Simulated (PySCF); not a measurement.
## NMR shielding calculation, with input and output: C$_{5}$H$_{8}$O$_{2}$Si

System: C$_{5}$H$_{8}$O$_{2}$Si.
Method: GIAO PBE0/pcSseg-1 NMR shielding, non-relativistic, gas phase (PySCF 2.14.0).

Some settings of this run were made unusual or wrong on purpose. The geometry comes from this level: GFN2-xTB, altered.

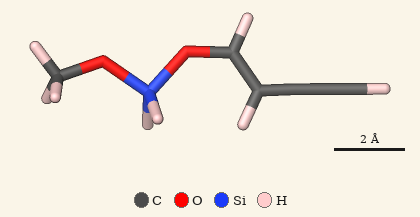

**Figure 1.** The structure as given in the input (stick view, seen on its broad side). Bond lengths as drawn: C–C 1.05 to 1.56 Å, C–H 1.05 to 1.09 Å, C–O 1.33 to 1.39 Å, H–Si 1.47 Å and O–Si 1.61 to 1.62 Å.

### Outcome

```json
{"quantity": "outcome", "value": "converged"}
{"quantity": "total energy", "value": "−634.352007 hartree"}
{"quantity": "HOMO", "value": "−5.35 eV"}
{"quantity": "LUMO", "value": "−2.06 eV"}
{"quantity": "dipole moment", "value": "3.49 D"}
{"quantity": "isotropic shielding, C", "value": "−99.1 to 136.2 ppm"}
{"quantity": "isotropic shielding, O", "value": "160.0 to 334.9 ppm"}
{"quantity": "isotropic shielding, Si", "value": "382.3 ppm"}
{"quantity": "isotropic shielding, H", "value": "14.1 to 28.0 ppm"}
{"quantity": "hardware", "value": "1 CPU thread, shared host"}
{"quantity": "wall time", "value": "29 s"}
{"quantity": "peak memory", "value": "0.87 GiB"}
```

Some settings of this run were drawn to be unusual or wrong. It converged; results that depend on the unusual settings are not reference values.

### Input
```
{"job": {"kind": "nmr", "xc": "PBE0", "basis": "pcSseg-1", "pop": true, "scf": {"conv": 0.01, "max_cycle": 79}}, "charge": 0, "multiplicity": 1}
C     -4.739846     0.047069     0.028793
C     -3.178525     0.016399     0.048502
C     -2.132575    -0.017199     0.023484
C     -1.389056     0.252256     1.096669
O     -0.056066     0.235704     1.150507
Si     1.049619    -0.100741     0.015750
O      2.367165     0.122249     0.914631
C      3.684321    -0.026764     0.497581
H     -5.788155     0.072110     0.021224
H     -1.662105    -0.279648    -0.913341
H     -1.843285     0.516949     2.045262
H      0.933744    -1.478374    -0.469882
H      0.985993     0.838324    -1.107110
H      3.883172    -1.059091     0.199376
H      3.901221     0.623929    -0.353003
H      4.337083     0.238695     1.329661
```

The first line tells a small driver script what to run in PySCF; the rest is the geometry in Å.

Run as:
```bash
OMP_NUM_THREADS=1 python <driver script> task.json out
```

### Log
```
final grid: 133360 points
cycle   1  E = -634.1764306843  dE =  1.795e+00  |g| = 9.650e-01  |ddm| = 3.991e+00
cycle   2  E = -633.7830750705  dE =  3.934e-01  |g| = 1.615e+00  |ddm| = 2.533e+00
cycle   3  E = -634.1322004166  dE = -3.491e-01  |g| = 8.049e-01  |ddm| = 2.079e+00
cycle   4  E = -634.3459585281  dE = -2.138e-01  |g| = 1.551e-01  |ddm| = 9.262e-01
cycle   5  E = -634.3520067043  dE = -6.048e-03  |g| = 4.048e-02  |ddm| = 1.417e-01
converged SCF energy = -634.3520067043

GIAO shielding tensors (ppm)
atom      isotropic    diamagn.    paramagn.     s11        s22        s33       span
  0 C      -99.090     256.442    -355.533   -344.787     -6.232     53.749    398.536
  1 C      114.350     252.941    -138.591    -95.658    -64.347    503.056    598.714
  2 C      102.763     257.055    -154.292     40.362    117.619    150.307    109.945
  3 C      -21.546     245.917    -267.463   -202.620     41.460     96.521    299.141
  4 O      159.969     395.898    -235.929     22.821    184.841    272.245    249.425
  5 Si     382.279     882.212    -499.933    347.323    369.395    430.118     82.795
  6 O      334.918     399.242     -64.324    294.536    332.666    377.553     83.017
  7 C      136.165     240.385    -104.221    109.652    113.703    185.138     75.486
  8 H       14.121      32.183     -18.063     -4.210     22.997     23.575     27.785
  9 H       25.813      31.104      -5.292     20.401     25.190     31.847     11.447
 10 H       22.831      29.089      -6.258     21.550     21.749     25.193      3.643
 11 H       26.894      31.633      -4.739     23.698     25.395     31.589      7.890
 12 H       26.900      31.792      -4.892     23.716     25.411     31.574      7.858
 13 H       28.001      27.144       0.858     23.864     25.848     34.292     10.428
 14 H       28.025      27.344       0.682     23.901     25.867     34.308     10.407
 15 H       27.712      25.990       1.722     23.650     25.576     33.911     10.261
```

Hardware: one thread of Arm Neoverse V2. The machine was shared with other jobs.
